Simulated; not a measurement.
## Ag: geometry relaxation

- system: Ag (Fm-3m, 1 atom in the cell)
- method: DFT, LDA, PAW with the program's default frozen-core files, scalar-relativistic, no spin polarisation

The structure was built on a prototype by a generator; it need not be a known phase. It belongs to a series of runs on one base structure; here: bulk cell relaxed.

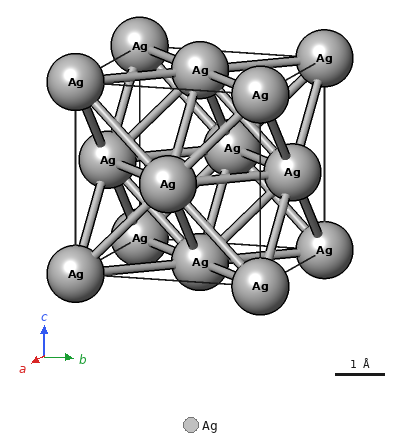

Figure 1. The structure as given in the input (ball-and-stick view of the cell 4 times as large as that of the calculation, set on its symmetry axes, seen slightly off an axis). Near neighbours in the crystal (not all of them lie inside the picture): Ag has 12 Ag at 2.83 Å.

### Key numbers

| quantity | value |
| --- | --- |
| outcome | converged |
| space group (tolerance 0.01 Å) | Fm-3m (225) |
| electrons treated | 19 |
| free energy | −7458.1511 eV |
| Fermi energy | 18.513 eV |
| pressure | 0.00 GPa |
| final volume | 16.00 Å³ |
| largest force (length of the vector) at the end | under 0.001 eV/Å |
| final cell | a = 2.828 Å, b = 2.828 Å, c = 2.828 Å, α = 60.00°, β = 60.00°, γ = 60.00° |
| hardware | 2 threads of Intel Xeon (Sapphire Rapids), 64 GiB of memory available, shared host |
| wall time | 4.5 s (CPU time 5.5 s) |
| peak memory | 0.38 GiB |

### Input
```yaml
crystal:
  lattice:
    - [0.0, 1.9996666111, 1.9996666111]
    - [1.9996666111, 0.0, 1.9996666111]
    - [1.9996666111, 1.9996666111, 0.0]
  atoms:
    - { symbol: Ag, position: [0.0, 0.0, 0.0] }
kpoints:
  mp_grid: { grid: [19, 19, 19] }
scf:
  occupations: { method: fermi_dirac, width: 0.05 }
hamiltonian:
  xc: lda
  pseudopotentials: { kind: paw }
output:
  forces: true
  stress: true
relax:
  f_tol: 0.005
  max_steps: 40
  cell: {}
```

Launch command:
```bash
dft run input.yaml --threads 2 --pin off --max-ram 4096MiB --backend cpu --events-out ev --progress --plain --runs-dir out
```

### Log
```
Engine: dft, x86_64-unknown-linux-gnu
Pseudopotentials: kind: paw
Pseudopotential: Ag, paw, valence charge 19, recommended cutoff 420 eV (normal), Ag.paw
Functional definition: SPW92
  exchange = slater_x
  correlation = pw_c
Crystal: 1 atoms, lattice volume = 15.992 Å³
Basis set: ecut = 420 eV, 331 PW (Γ)
Bands: 14, of which v1, the nominal top of the filled ones, is band 10 counted from 1 (9 counted from 0)
Symmetry: 48 space group operations
Space group: Fm-3m (ITA 225), of the structure as read, at distance tolerance 2.5e-5 Å
k-points: 220 of 6859
Non-local potential: Ag, projectors of the file, l = 0: 3, l = 1: 2, l = 2: 2, l = 3: 1
PAW form: soft (Blöchl's): semilocal exchange-correlation on the pseudo side does not see the compensation charge
PAW frozen core: Ag, regenerated for the run's functional, and the local potential with it (the file was generated under x = pbe(κ = 0.804, μ = 0.2195149727645171), c = pbe(β = 0.06672455060314922))
PAW one-centre angular grid: Ag, 590 points (default); XC on 64 Gauss nodes
Initial density: superposition of atomic densities (neutral atoms: chi_scale 0, normalization atom), corrected by the library's trained network
Initial wavefunctions: pseudopotential atomic-orbital guess
Functional: x = slater, c = lda
SCF iter   1: F=—  HF=-7458.159878 eV  |F-HF|=—  |Δ(HF+E_count)|=         —  Δρ=1.42e-2  dr2=2.68e-2  ethr=1.77e-3  ⟨swp⟩=4.7  Hψ=15687  notcnv=0
preconditioner: auto → none  [metal: Δε(μ)=0.022 eV  Ē_g=16.720 eV  σ=0.050 eV  W_gap=0.11  n_scr=8 (ndim 8)  ℏωp=30.8 eV  f_vac=0.000  D(μ)=0.42/eV (n_scr^D=0)  sad-step TF]
SCF iter   2: F=—  HF=-7458.151832 eV  |F-HF|=—  |Δ(HF+E_count)|=   8.05e-3  Δρ=4.71e-3  dr2=2.36e-3  ethr=1.41e-4  ⟨swp⟩=2.3  Hψ=6000  notcnv=0  defer=60
SCF iter   3: F=—  HF=-7458.151058 eV  |F-HF|=—  |Δ(HF+E_count)|=   7.74e-4  Δρ=1.37e-3  dr2=7.30e-5  ethr=1.24e-5  ⟨swp⟩=2.4  Hψ=4092  notcnv=0  defer=60
SCF iter   4: F=—  HF=-7458.151057 eV  |F-HF|=—  |Δ(HF+E_count)|=   1.49e-6  Δρ=1.75e-4  dr2=9.73e-7  ethr=3.84e-7  ⟨swp⟩=2.0  Hψ=5056  notcnv=0  defer=60
iter 5 did not close the SCF: its close was put off for the readings that it lacked (scf_convergence_deferred on its scf_iter line)
SCF iter   5: F=-7458.151057 eV  HF=-7458.151057 eV  |F-HF|=2.63e-8  |Δ(HF+E_count)|=   4.95e-7  Δρ=1.78e-5  dr2=3.83e-8  ethr=5.12e-9  ⟨swp⟩=2.0  Hψ=3900  notcnv=0  defer=60
SCF iter   6: F=-7458.151057 eV  HF=-7458.151057 eV  |F-HF|=2.33e-10  |Δ(HF+E_count)|=   7.53e-9  Δρ=1.44e-6  dr2=2.74e-10  ethr=2.01e-10  ⟨swp⟩=2.2  Hψ=9625  notcnv=0
SCF 1 converged in 6 iterations: F = -7458.151057 eV  dr2 = 2.74e-10
  greatest PAW one-centre occupation: 1.002 electrons in one spin orbital (limit 2), on the Ag atom at site 0 (counted from 0), in its partial waves of l = 0
relax step   1: F+E_penalty+E_count = -7458.15105704 eV  Δ(F+E_penalty+E_count) = +0.000e0 eV  max|allowed force component| = 0.000e0 eV/Å  Δτ_max = 0.0000 Å  P = +0.071 GPa  Ω = 15.992 Å³  (6 SCF iters, dr2 threshold 1.00e-7 eV, accepted)
Crystal: 1 atoms, lattice volume = 16.006 Å³
Initial density: handed on by an earlier stage of this run
Initial wavefunctions: those handed on with the density
iter 1 solved again at ethr=7.17e-9 eV; its pass at ethr=3.10e-3 eV (dr2=1.36e-6 eV) is discarded
SCF iter   1: F=—  HF=-7458.151056 eV  |F-HF|=—  |Δ(HF+E_count)|=         —  Δρ=9.68e-5  dr2=1.63e-6  ethr=7.17e-9  ⟨swp⟩=2.2  Hψ=19595  notcnv=0
preconditioner: auto → none  [metal: Δε(μ)=0.033 eV  Ē_g=16.814 eV  σ=0.050 eV  W_gap=0.16  n_scr=8 (ndim 8)  ℏωp=30.8 eV  f_vac=0.000  D(μ)=0.44/eV (n_scr^D=0)]
SCF iter   2: F=—  HF=-7458.151056 eV  |F-HF|=—  |Δ(HF+E_count)|=   4.02e-7  Δρ=5.82e-5  dr2=2.81e-7  ethr=7.17e-9  ⟨swp⟩=2.0  Hψ=4335  notcnv=0
SCF iter   3: F=—  HF=-7458.151056 eV  |F-HF|=—  |Δ(HF+E_count)|=   9.11e-8  Δρ=1.66e-5  dr2=2.02e-8  ethr=1.48e-9  ⟨swp⟩=2.4  Hψ=4638  notcnv=0
SCF iter   4: F=-7458.151056 eV  HF=-7458.151056 eV  |F-HF|=1.00e-11  |Δ(HF+E_count)|=   7.23e-9  Δρ=1.35e-6  dr2=9.41e-11  ethr=6.65e-11  ⟨swp⟩=3.1  Hψ=8196  notcnv=0
SCF 2 converged in 4 iterations: F = -7458.151056 eV  dr2 = 9.41e-11
relax step   2: F+E_penalty+E_count = -7458.15105587 eV  Δ(F+E_penalty+E_count) = +1.169e-6 eV  max|allowed force component| = 0.000e0 eV/Å  Δτ_max = 0.0000 Å  P = -0.053 GPa  Ω = 16.006 Å³  energy of the carried Pulay correction = -1.977e-6 eV  (4 SCF iters, dr2 threshold 1.26e-8 eV, accepted)
Crystal: 1 atoms, lattice volume = 16.000 Å³
iter 1 solved again at ethr=1.35e-9 eV; its pass at ethr=3.10e-3 eV (dr2=2.56e-7 eV) is discarded
SCF iter   1: F=—  HF=-7458.151058 eV  |F-HF|=—  |Δ(HF+E_count)|=         —  Δρ=4.20e-5  dr2=3.05e-7  ethr=1.35e-9  ⟨swp⟩=2.2  Hψ=19565  notcnv=0
preconditioner: auto → none  [metal: Δε(μ)=0.032 eV  Ē_g=16.817 eV  σ=0.050 eV  W_gap=0.16  n_scr=8 (ndim 8)  ℏωp=30.8 eV  f_vac=0.000  D(μ)=0.44/eV (n_scr^D=0)]
SCF iter   2: F=—  HF=-7458.151058 eV  |F-HF|=—  |Δ(HF+E_count)|=   7.55e-8  Δρ=2.48e-5  dr2=5.23e-8  ethr=1.35e-9  ⟨swp⟩=2.1  Hψ=4348  notcnv=0
SCF iter   3: F=-7458.151058 eV  HF=-7458.151058 eV  |F-HF|=1.62e-9  |Δ(HF+E_count)|=   1.73e-8  Δρ=6.83e-6  dr2=3.44e-9  ethr=3.69e-11  ⟨swp⟩=2.7  Hψ=10904  notcnv=0
SCF 3 converged in 3 iterations: F = -7458.151058 eV  dr2 = 3.44e-9
relax step   3: F+E_penalty+E_count = -7458.15105773 eV  Δ(F+E_penalty+E_count) = -1.861e-6 eV  max|allowed force component| = 0.000e0 eV/Å  Δτ_max = 0.0000 Å  P = -0.000 GPa  Ω = 16.000 Å³  energy of the carried Pulay correction = -1.133e-6 eV  (3 SCF iters, dr2 threshold 7.00e-9 eV, accepted)
Initial wavefunctions: pseudopotential atomic-orbital guess (no wavefunctions were taken with the density)
iter 1 solved again at ethr=1.43e-7 eV; its pass at ethr=3.10e-3 eV (dr2=2.72e-5 eV) is discarded
SCF iter   1: F=—  HF=-7458.151058 eV  |F-HF|=—  |Δ(HF+E_count)|=         —  Δρ=6.75e-6  dr2=3.52e-9  ethr=1.43e-7  ⟨swp⟩=2.4  Hψ=22817  notcnv=0
eigensolver tolerance schedule: the retry pair's looser diagonalisation over-reported the residual by 7722.55 of it (diagonalisation noise at 0.55 of the residual, at the tolerance the schedule requests for it); recorded, not acted on — ethr = c·dr2/N_el stays at c = 1.0e-1
SCF iter   2: F=—  HF=-7458.151058 eV  |F-HF|=—  |Δ(HF+E_count)|=   3.88e-7  Δρ=3.46e-6  dr2=6.69e-10  ethr=1.85e-11  ⟨swp⟩=2.3  Hψ=5018  notcnv=0
SCF iter   3: F=—  HF=-7458.151058 eV  |F-HF|=—  |Δ(HF+E_count)|=  1.02e-10  Δρ=1.74e-6  dr2=4.37e-10  ethr=3.52e-12  ⟨swp⟩=2.0  Hψ=5179  notcnv=0
SCF iter   4: F=-7458.151058 eV  HF=-7458.151058 eV  |F-HF|=0.00e0  |Δ(HF+E_count)|=  1.39e-10  Δρ=1.42e-7  dr2=1.11e-12  ethr=1.00e-12  ⟨swp⟩=3.7  Hψ=12805  notcnv=0
SCF 4 converged in 4 iterations: F = -7458.151058 eV  dr2 = 1.11e-12
relax step   4: F+E_penalty+E_count = -7458.15105773 eV  Δ(F+E_penalty+E_count) = -3.056e-10 eV  max|allowed force component| = 0.000e0 eV/Å  Δτ_max = 0.0000 Å  P = +0.000 GPa  Ω = 16.000 Å³  stress off target by 1.30e-4 GPa  SCF on the basis re-selected at this cell (its energy is not comparable with the rows above)  (4 SCF iters)
```

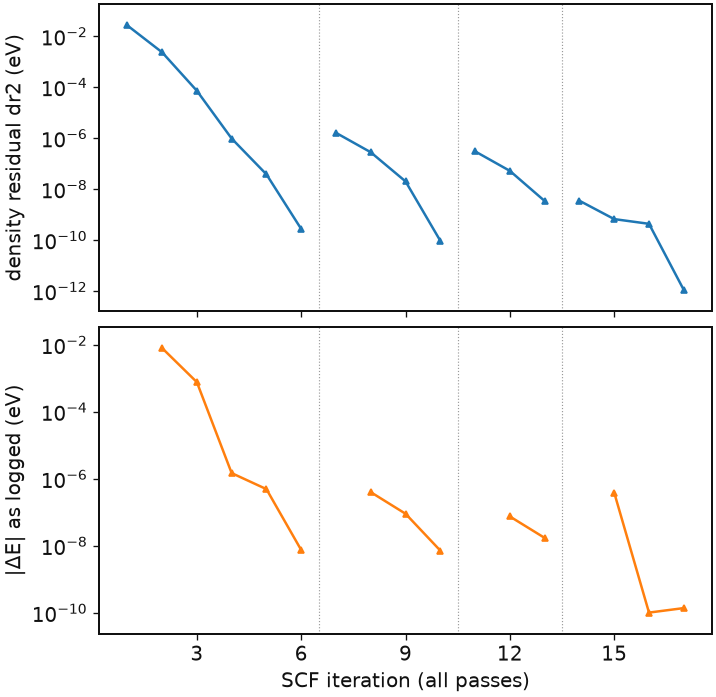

Figure 2. Convergence of the self-consistent field: density residual dr2 and size of the energy change against the SCF iteration. The dotted lines part the SCF passes of the relaxation: geometry steps, rejected trials and re-solves on a re-selected basis. The passes take 6, 4, 3 and 4 iterations.

```
basis re-selected at this cell: Δ(F+E_penalty+E_count) = -3.056e-10 eV, ΔP = +0.000 GPa vs the last step (what re-selecting the basis moved, of the pressure what is left beyond the Pulay correction that the steps carried, after the strain that the cell walked since its last selection, with what the two solves' SCF thresholds leave and, on support functions, any second-order correction that the steps lacked; it is no measure of the basis error at this ecutwfc). This SCF's stress stands 1.30e-4 GPa from its target on what of the cell is left free (relax.cell.stress_tol is 5.00e-2 GPa) and its largest allowed force component is 0.00e0 eV/Å (relax.f_tol is 5.00e-3 eV/Å): within both
SCF converged after 4 iterations
Free energy (F): -7458.151058 eV
Harris-Foulkes:  -7458.151058 eV  (|F-HF|=0.00e0)
Internal energy: -7458.147667 eV  (E = F + TS)
E sigma→0 (E₀):  -7458.149362 eV
Entropy (-TS):   -0.003391 eV (-3.391 meV/atom)
Fermi energy:    18.512551 eV
--- Per-component energies (eV) ---
  E_band       = -215.529589
  E_kinetic    = 528.329967
  E_local      = -2097.879782  (includes V_loc(G=0)·N_el)
  E_nonlocal   = 86.165455
  E_hartree    = 958.020568
  E_xc         = -184.335791
  E_vxc        = -235.462100  (∫ρ·V_xc dr)
  E_paw        = -3770.018469  (= ΣΔE_a)
  E_vpaw       = -412.724558  (= ΣTr[D̂ρ^β])
  E_aug_tail   = 0.000244  (compensation charges beyond the density's cutoff)
  E_ewald      = -2979.154667
  E_core_change = 0.724807  (= ΣΔE_core)
  E_smearing   = -0.003391  (= −TS)
  E_closure    = -0.000000  (closes the sum)
  Σ components = -7458.151058   (vs F -7458.151058, Δ=0.00e0)
--- Forces (eV/Å), atoms counted from 1 ---
  atom   1  Ag    -0.00000000    -0.00000000     0.00000000
  max |Σ_I F_I| component: 7.40e-32 eV/Å
--- Stress (GPa, compression-positive) ---
        0.000130      -0.000000      -0.000000
       -0.000000       0.000130      -0.000000
       -0.000000      -0.000000       0.000130
  P = ⅓ Tr σ = 0.0001 GPa (0.001 kbar)
--- Relaxed structure (3 steps of the walk, 3 accepted, 1 SCFs on fresh bases) ---
  F+E_penalty+E_count = -7458.15105773 eV   max|allowed force component| = 0.000e0 eV/Å   (the final SCF, on the basis selected at the relaxed cell)
  cell:  # Å, volume = 16.0002 Å³
    - [9.792668125721213e-35, 2.000010312723764, 2.000010312723764]
    - [2.000010312723764, 5.968651126424082e-35, 2.000010312723764]
    - [2.000010312723764, 2.000010312723764, 5.729805562382101e-35]
  atoms:
    - { symbol: Ag, position: [0.0, 0.0, 0.0] }
```

### Trajectory as extended XYZ (Å, eV, eV/Å), 4 frames, from step=1 to step=4
```
1
Lattice="0.0000 1.9997 1.9997 1.9997 0.0000 1.9997 1.9997 1.9997 0.0000" Properties=species:S:1:pos:R:3:forces:R:3 step=1 energy=-7458.15106 pressure_GPa=0.07
Ag    0.0000    0.0000    0.0000    0.0000   0.0000   0.0000
1
Lattice="0.0000 2.0003 2.0003 2.0003 0.0000 2.0003 2.0003 2.0003 0.0000" Properties=species:S:1:pos:R:3:forces:R:3 step=2 energy=-7458.15106 pressure_GPa=-0.05
Ag    0.0000    0.0000    0.0000    0.0000   0.0000   0.0000
1
Lattice="0.0000 2.0000 2.0000 2.0000 0.0000 2.0000 2.0000 2.0000 0.0000" Properties=species:S:1:pos:R:3:forces:R:3 step=3 energy=-7458.15106 pressure_GPa=-0.00
Ag    0.0000    0.0000    0.0000    0.0000   0.0000   0.0000
1
Lattice="0.0000 2.0000 2.0000 2.0000 0.0000 2.0000 2.0000 2.0000 0.0000" Properties=species:S:1:pos:R:3:forces:R:3 step=4 energy=-7458.15106 pressure_GPa=0.00
Ag    0.0000    0.0000    0.0000    0.0000   0.0000   0.0000
```
